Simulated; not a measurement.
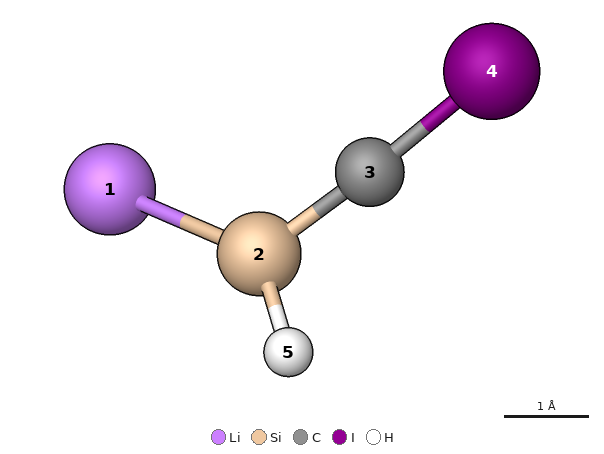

Orthographic view with a scale bar. State: charge +1, singlet. The geometry was computed by an optimisation with PBE0-D4/def2-TZVP. No frequency run is at hand to confirm it as a minimum.

Reconstruct the coordinates (Å) as seen: x to the right, y up, z towards the viewer, origin at the mean of the atomic positions.

```xyz
5
CHILiSi
Li  -2.32   0.22  -1.76
Si  -0.53  -0.55  -0.09
C    0.79   0.43   0.34
I    2.24   1.63   0.74
H   -0.18  -1.72   0.77
```

Cost: the PBE0-D4/def2-TZVP run behind this (5 atoms in its input) took 29 s on 2 threads of Arm Neoverse V1. The host was shared, and the program was a development build.
